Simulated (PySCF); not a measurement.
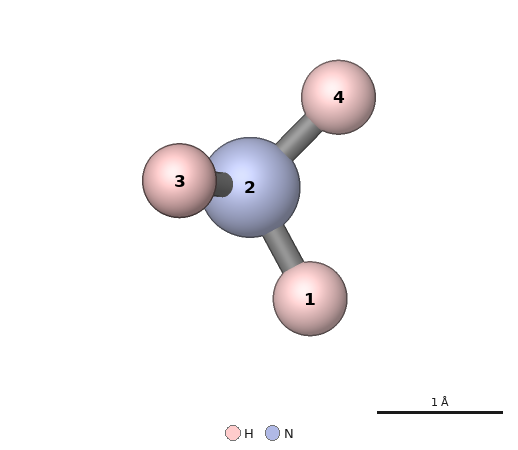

The view is orthographic, and the bar gives the scale. The computed structure is the end point of a PBE0-D4/def2-TZVP optimisation. No frequency run is at hand to confirm it as a minimum.

Reconstruct the coordinates (Å) as seen: x to the right, y up, z towards the viewer, origin at the mean of the atomic positions.

```xyz
4
NH3
H    0.32  -0.86  -0.21
N   -0.16   0.03  -0.23
H   -0.72   0.08   0.61
H    0.55   0.75  -0.16
```

Run time: the PBE0-D4/def2-TZVP relaxation behind this (4 atoms in its input) needed 2.2 s of wall time on 4 threads of Arm Neoverse V2. The host was shared, so the time is rough.
